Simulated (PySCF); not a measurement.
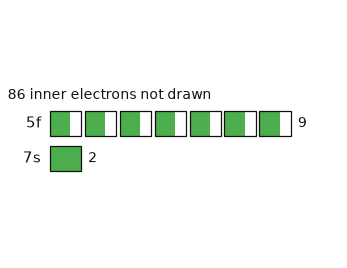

Figure 1. The outer shells of the nominal configuration: a box for each of the 2l + 1 orbitals, shaded by the share of the shell that is filled, with the electron count at the right.

Run report: Bk, atomic calculation

Bk, configuration 1s2 2s2 2p6 3s2 3p6 3d10 4s2 4p6 4d10 4f14 5s2 5p6 5d10 5f9 6s2 6p6 7s2, multiplicity 6. Computed at this level: unrestricted PBE0, cc-pVDZ-X2C, spin-free X2C-1e, Gaussian nucleus (PySCF).

**Input**
```python
from pyscf import gto, scf, dft, mp, cc
import basis_set_exchange as bse
mol = gto.M(atom="Bk 0 0 0", charge=0, spin=5, symmetry="D2h",
            basis=gto.basis.parse(bse.get_basis("cc-pVDZ-X2C", elements=["Bk"], fmt="nwchem")),
            nucmod="G")
mf = dft.UKS(mol, xc="PBE0").sfx2c1e()
mf.irrep_nelec = {'Ag': (13, 13), 'B1g': (3, 3), 'B2g': (3, 3), 'B3g': (3, 3), 'Au': (2, 1), 'B1u': (9, 7), 'B2u': (9, 9), 'B3u': (9, 7)}
mf.kernel()
```

The script is an equivalent of what the driver set up; the driver started from orbitals of its own, so the log can be shorter than this script's would be, and it computed the properties (radii, ⟨L²⟩, response) afterwards. It held the occupations shell by shell, which the script's counts by irreducible representation don't always enforce.

**Output (extracts)**
```
damping factor = 0
level_shift factor = 0
DIIS = <class 'pyscf.scf.diis.CDIIS'>
diis_start_cycle = 1
diis_space = 10
diis_damp = 0
SCF conv_tol = 1e-09
SCF conv_tol_grad = None
number electrons alpha = 51  beta = 46
XC functionals = PBE0
    C. Adamo and V. Barone.,  J. Chem. Phys. 110, 6158 (1999)
    M. Ernzerhof and G. E. Scuseria.,  J. Chem. Phys. 110, 5029 (1999)
cycle= 1 E= -32078.1910738677  delta_E= -0.0172  |g|= 0.0937  |ddm|= 0.61
cycle= 2 E= -32078.1895885972  delta_E= 0.00149  |g|= 0.13  |ddm|= 0.227
cycle= 3 E= -32078.1923644258  delta_E= -0.00278  |g|= 0.012  |ddm|= 0.0818
cycle= 4 E= -32078.192391675  delta_E= -2.72e-05  |g|= 0.000512  |ddm|= 0.0192
cycle= 5 E= -32078.1923919051  delta_E= -2.3e-07  |g|= 4.67e-05  |ddm|= 0.00436
cycle= 6 E= -32078.1923919127  delta_E= -7.61e-09  |g|= 3.22e-05  |ddm|= 0.000579
cycle= 7 E= -32078.192391914  delta_E= -1.33e-09  |g|= 8.64e-06  |ddm|= 0.00018
cycle= 8 E= -32078.1923919144  delta_E= -4.07e-10  |g|= 2.59e-06  |ddm|= 9.73e-05
converged SCF energy = -32078.1923919144  <S^2> = 8.7568851  2S+1 = 6.0022946
```

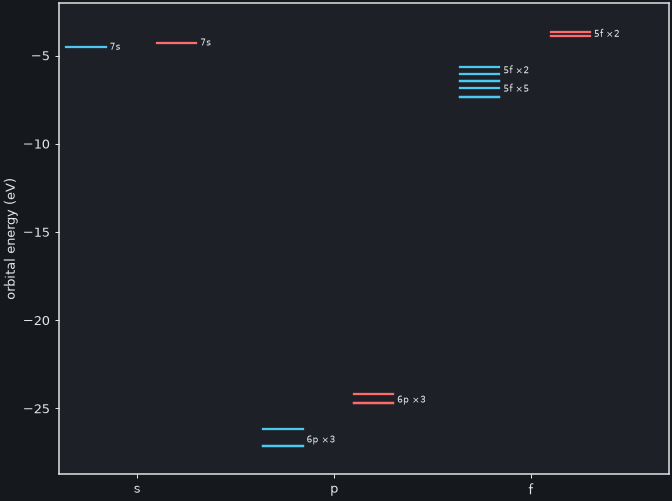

Figure 2. Orbital energies of the mean field, from the top down to −27.1 eV, by angular momentum, α spin at the left of each column and β at the right; ×n counts the orbitals under one label. The highest filled orbital is 5f β at −3.68 eV, the lowest empty one p α at −0.526 eV.

**Summary**

| quantity | value |
| --- | --- |
| outcome | converged |
| total energy | −32078.1924 hartree |
| ⟨S²⟩ | 8.757 |
| ⟨L²⟩ | 24.02 |
| SCF iterations | 8 |
| hardware | 1 CPU thread, shared host |
| CPU time | 4.3 s (integrals apart) |

**Remarks**

⟨L²⟩ departs from that of the intended term, so the determinant mixes terms.
